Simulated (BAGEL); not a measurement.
**CH3BF2O (SMILES OCB(F)F): RI-MP2/6-31G(d) (density fitting with qzvpp-jkfit, spherical functions)**

Aim: the energy change on altering one bond length of CH3BF2O at RI-MP2/6-31G* (density fitting with qzvpp-jkfit, spherical functions), from 2 runs. 

The results are computed with BAGEL 1.2.2.

### 1 Starting point

CH3BF2O has 8 atoms, charge 0, and is taken as a singlet. As SMILES, `OCB(F)F`. The coordinates come from a GFN2-xTB relaxation. This is one conformer, not always the lowest.

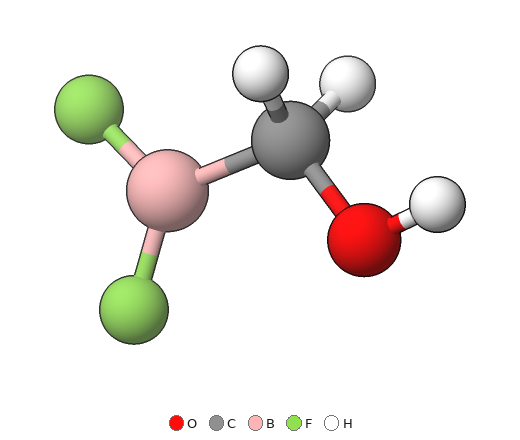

The structure, seen from a chosen angle (oxygen red, carbon grey, boron pink, fluorine green, hydrogen white).

### 2 The energy at RI-MP2/6-31G(d) (density fitting with qzvpp-jkfit, spherical functions)

input.json reads:

```json
{ "bagel" : [

{
  "title" : "molecule",
  "basis" : "6-31gs.json",
  "df_basis" : "qzvpp-jkfit",
  "angstrom" : true,
  "geometry" : [
    { "atom" : "O", "xyz" : [      -1.194280,      -0.826910,       0.363320 ] },
    { "atom" : "C", "xyz" : [      -0.272510,       0.244210,       0.281950 ] },
    { "atom" : "B", "xyz" : [       0.974390,      -0.093080,      -0.646240 ] },
    { "atom" : "F", "xyz" : [       1.926320,       0.802610,      -0.822780 ] },
    { "atom" : "F", "xyz" : [       1.159350,      -1.215560,      -1.289860 ] },
    { "atom" : "H", "xyz" : [      -1.925690,      -0.571930,       0.936870 ] },
    { "atom" : "H", "xyz" : [      -0.765780,       1.149030,      -0.107450 ] },
    { "atom" : "H", "xyz" : [       0.098190,       0.511620,       1.284190 ] }
  ]
},

{
  "title" : "hf"
},

{
  "title" : "mp2",
  "ncore" : 5
}

]}
```

The basis set 6-31G* is read from a file made from the Basis Set Exchange's data (not shown).

Launch:

```sh
$ BAGEL_NUM_THREADS=1 BAGEL input.json > input.out
```

What it wrote:

```text
* using 1 threads per process

  ===============================================================
  ===============================================================

  *** Geometry ***

  { "atom" : "O", "xyz" : [     -2.256862,     -1.562633,      0.686575 ] },
  { "atom" : "C", "xyz" : [     -0.514969,      0.461490,      0.532808 ] },
  { "atom" : "B", "xyz" : [      1.841330,     -0.175896,     -1.221217 ] },
  { "atom" : "F", "xyz" : [      3.640217,      1.516713,     -1.554829 ] },
  { "atom" : "F", "xyz" : [      2.190854,     -2.297075,     -2.437482 ] },
  { "atom" : "H", "xyz" : [     -3.639027,     -1.080791,      1.770428 ] },
  { "atom" : "H", "xyz" : [     -1.447114,      2.171352,     -0.203051 ] },
  { "atom" : "H", "xyz" : [      0.185552,      0.966822,      2.426767 ] },

  Number of auxiliary basis functions:      435

  Since a DF basis is specified, we compute 2- and 3-index integrals:
    o Being stored without compression. Storage requirement is 0.020 GB

  Number of basis functions:       76
  Number of electrons      :       40

    * METHOD: MOLECULE                             0.18

  *** RHF ***

  === Nuclear Repulsion ===
   166.2669820064

      * DIIS with orbital gradients will be used.

  === RHF iteration (6-31gs.json) ===
      0       -337.88510064          0.02517339           0.05
      1       -338.06376828          0.01520550           0.05
      2       -338.14644201          0.00154997           0.05
      3       -338.14770475          0.00032582           0.05
      4       -338.14775719          0.00008554           0.05
      5       -338.14776171          0.00002425           0.05
      6       -338.14776206          0.00000993           0.05
      7       -338.14776212          0.00000218           0.05
      8       -338.14776212          0.00000074           0.05
      9       -338.14776212          0.00000027           0.05
     10       -338.14776212          0.00000010           0.05
     11       -338.14776212          0.00000003           0.05
     12       -338.14776212          0.00000001           0.05
     13       -338.14776212          0.00000000           0.05
    * SCF iteration converged.

    * Permanent dipole moment:
           (    0.578403,    -0.720860,    -0.697858) a.u.

    * METHOD: HF                                   0.84

  *** RHF ***

  === Nuclear Repulsion ===
   166.2669820064

      * DIIS with orbital gradients will be used.

  === RHF iteration (6-31gs.json) ===
      0       -338.14776212          0.00000000           0.05
    * SCF iteration converged.

    * Permanent dipole moment:
           (    0.578403,    -0.720860,    -0.697858) a.u.

  === DF-MP2 calculation ===

    * freezing 5 orbitals
    * 3-index integral transformation done
    * assembly done

      MP2 correlation energy:   -0.7125818232      0.05

      MP2 total energy:       -338.8603439432

    * METHOD: MP2                                  0.16

  ===============================================================
```

It took 1.4 s on 1 thread of Arm Neoverse V2, shared host; peak memory 0.094 GiB.

### 3 The distorted shape

calc.json reads:

```json
{ "bagel" : [

{
  "title" : "molecule",
  "basis" : "6-31gs.json",
  "df_basis" : "qzvpp-jkfit",
  "angstrom" : true,
  "geometry" : [
    { "atom" : "O", "xyz" : [      -1.305485,      -0.907129,       0.062661 ] },
    { "atom" : "C", "xyz" : [      -0.383715,       0.163991,      -0.018709 ] },
    { "atom" : "B", "xyz" : [       0.863185,      -0.173299,      -0.946899 ] },
    { "atom" : "F", "xyz" : [       1.815115,       0.722391,      -1.123439 ] },
    { "atom" : "F", "xyz" : [       1.048145,      -1.295779,      -1.590519 ] },
    { "atom" : "H", "xyz" : [      -2.036895,      -0.652149,       0.636211 ] },
    { "atom" : "H", "xyz" : [      -0.876985,       1.068811,      -0.408109 ] },
    { "atom" : "H", "xyz" : [       0.098190,       0.511620,       1.284190 ] }
  ]
},

{ "title" : "hf" },

{ "title" : "mp2", "ncore" : 5 }

]}
```

The basis set 6-31G* is read from a file made from the Basis Set Exchange's data (not shown).

Launch:

```sh
$ BAGEL_NUM_THREADS=1 BAGEL calc.json > calc.out
```

What it wrote:

```text
* using 1 threads per process

  ===============================================================
  ===============================================================

  *** Geometry ***

  { "atom" : "O", "xyz" : [     -2.467009,     -1.714225,      0.118412 ] },
  { "atom" : "C", "xyz" : [     -0.725116,      0.309898,     -0.035355 ] },
  { "atom" : "B", "xyz" : [      1.631183,     -0.327488,     -1.789380 ] },
  { "atom" : "F", "xyz" : [      3.430070,      1.365121,     -2.122992 ] },
  { "atom" : "F", "xyz" : [      1.980707,     -2.448667,     -3.005645 ] },
  { "atom" : "H", "xyz" : [     -3.849174,     -1.232383,      1.202265 ] },
  { "atom" : "H", "xyz" : [     -1.657261,      2.019760,     -0.771214 ] },
  { "atom" : "H", "xyz" : [      0.185552,      0.966822,      2.426767 ] },

  Number of auxiliary basis functions:      435

  Since a DF basis is specified, we compute 2- and 3-index integrals:
    o Being stored without compression. Storage requirement is 0.020 GB

  Number of basis functions:       76
  Number of electrons      :       40

    * METHOD: MOLECULE                             0.17

  *** RHF ***

  === Nuclear Repulsion ===
   164.9963165537

      * DIIS with orbital gradients will be used.

  === RHF iteration (6-31gs.json) ===
      0       -337.83620740          0.02538860           0.05
      1       -338.01804092          0.01553254           0.04
      2       -338.10509331          0.00165098           0.05
      3       -338.10661000          0.00039314           0.05
      4       -338.10668759          0.00010717           0.05
      5       -338.10669523          0.00003061           0.05
      6       -338.10669586          0.00001239           0.04
      7       -338.10669596          0.00000289           0.05
      8       -338.10669597          0.00000098           0.05
      9       -338.10669597          0.00000037           0.05
     10       -338.10669597          0.00000014           0.05
     11       -338.10669597          0.00000005           0.04
     12       -338.10669597          0.00000002           0.05
     13       -338.10669597          0.00000001           0.05
    * SCF iteration converged.

    * Permanent dipole moment:
           (    0.673132,    -0.659985,    -0.546008) a.u.

    * METHOD: HF                                   0.83

  *** RHF ***

  === Nuclear Repulsion ===
   164.9963165537

      * DIIS with orbital gradients will be used.

  === RHF iteration (6-31gs.json) ===
      0       -338.10669597          0.00000000           0.05
    * SCF iteration converged.

    * Permanent dipole moment:
           (    0.673131,    -0.659985,    -0.546008) a.u.

  === DF-MP2 calculation ===

    * freezing 5 orbitals
    * 3-index integral transformation done
    * assembly done

      MP2 correlation energy:   -0.7179041992      0.04

      MP2 total energy:       -338.8246001663

    * METHOD: MP2                                  0.16

  ===============================================================
```

Wall time 1.3 s (1 thread of Arm Neoverse V2, shared host); peak memory 0.096 GiB.

### 4 Outcome

Level: RI-MP2/6-31G* (density fitting with qzvpp-jkfit, spherical functions), 5 core orbitals frozen.

```
                                                         quantity          value
                                        first shape: total energy  -338.86034 Eh
         first shape: correlation energy (5 core orbitals frozen)     -712.6 mEh
                                    distorted shape: total energy  -338.82460 Eh
     distorted shape: correlation energy (5 core orbitals frozen)     -717.9 mEh
energy change with the C2–H8 bond stretched from 1.102 to 1.432 Å       0.973 eV
```

With the C2–H8 bond stretched from 1.102 to 1.432 Å the energy rises by 0.97 eV (22.4 kcal/mol). The first shape isn't relaxed at this level, so the change isn't measured from a minimum.
